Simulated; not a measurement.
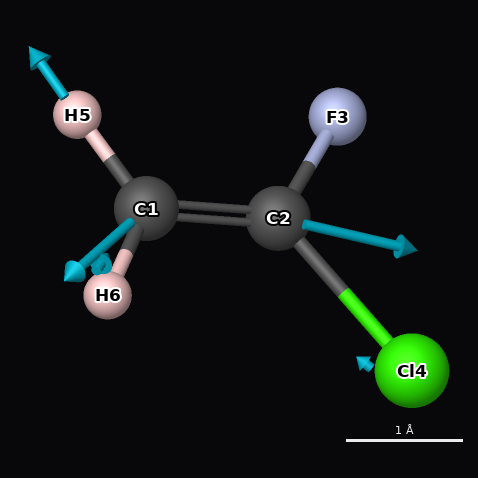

Arrows show the forces on the atoms, 0.2 Å of arrow for 1 eV/Å; forces under a tenth of the largest aren't drawn. Level of theory: RHF-CCSD(T) (frozen core)/def2-TZVPP.

Along which bond is the force strongest?

Answer. C1–C2, now 1.262 Å: the forces push its atoms apart, so a first step downhill lengthens it.

List the force components in the frame of the picture (x right, y up, z towards the viewer), in eV/Å.

```json
{"atom": "C1", "Fx": "−2.89", "Fy": "−2.55", "Fz": "3.72"}
{"atom": "C2", "Fx": "4.92", "Fy": "−1.14", "Fz": "−2.16"}
{"atom": "F3", "Fx": "−0.31", "Fy": "0.18", "Fz": "0.09"}
{"atom": "Cl4", "Fx": "−0.66", "Fy": "0.52", "Fz": "0.08"}
{"atom": "H5", "Fx": "−1.57", "Fy": "2.22", "Fz": "−0.60"}
{"atom": "H6", "Fx": "0.52", "Fy": "0.77", "Fz": "−1.13"}
```

The CCSD(T)/def2-TZVPP run behind this (6 atoms in its input) needed 5.4 min of wall time on 2 threads (processor not recorded). The program was a development build.
